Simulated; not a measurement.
A ladder of methods for CH2BCl (SMILES B[C]Cl)

The species is CH2BCl (5 atoms), meant as a triplet with charge 0. As SMILES, `B[C]Cl`. Geometry: relaxed at GFN2-xTB.

Each level gives the vertical electron affinity (to the doublet anion) (eV). The values are calculated.

The electron affinity is E(neutral) − E(anion): positive where the electron is bound.

| level | kind | program | value (eV) | less FCI/STO-3G | CPU time (all runs) |
| --- | --- | --- | --- | --- | --- |
| UB3LYP/STO-3G | global hybrid | unnamed code | -1.69 | +0.89 | 3.4 s |
| UBHLYP/STO-3G | global hybrid | unnamed code | -1.98 | +0.60 | 2.9 s |
| U-wB97M-V/STO-3G | range-separated hybrid | unnamed code | -1.84 | +0.74 | 44 s |
| UHSE06/STO-3G | range-separated hybrid | unnamed code | -1.75 | +0.83 | 4.2 s |
| UB2PLYP/STO-3G | double hybrid | unnamed code | -2.12 | +0.46 | 3.4 s |
| UMP2/STO-3G | perturbation theory | unnamed code | -3.07 | -0.49 | 0.23 s |
| UCCSDT(Q)/STO-3G | coupled cluster or CI | unnamed code | -2.58 | 0.00 | 2.6 s |
| UCCSDT/STO-3G | coupled cluster or CI | unnamed code | -2.58 | 0.00 | 1.9 s |
| FCI/STO-3G | exact in the basis | unnamed code | -2.58 | 0.00 | 1.7 min |

FCI/STO-3G is exact within its basis and frozen core, so for wave-function methods in that basis the difference is their error; functionals converge differently with the basis, so for them it is only a difference. The values span -3.07 to -1.69 eV. Spin contamination of the reference (⟨S²⟩ at least 0.1 too high) touches UMP2/STO-3G, UCCSDT(Q)/STO-3G, UCCSDT/STO-3G. All rows use very small basis sets, so none should be taken for the real molecule's value. Negative values mean that the anion is unbound at that level; they are set by how diffuse the basis is and aren't properties of the molecule, whose anion may well be bound. CPU times are rough (shared hosts).

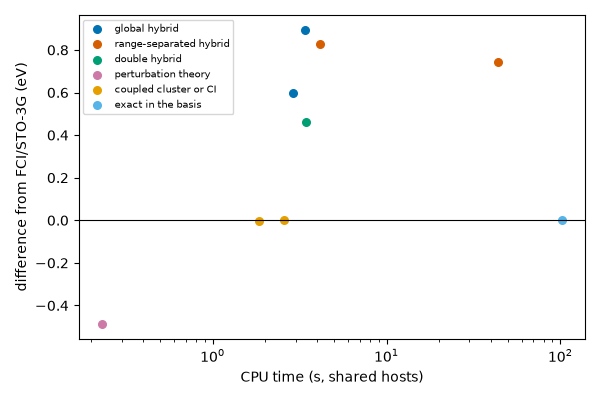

Difference from FCI/STO-3G against processor time, one point a level.

Hardware used for the timed run behind this: one thread of Arm Neoverse V2. The machine was shared, and the program was a development build.
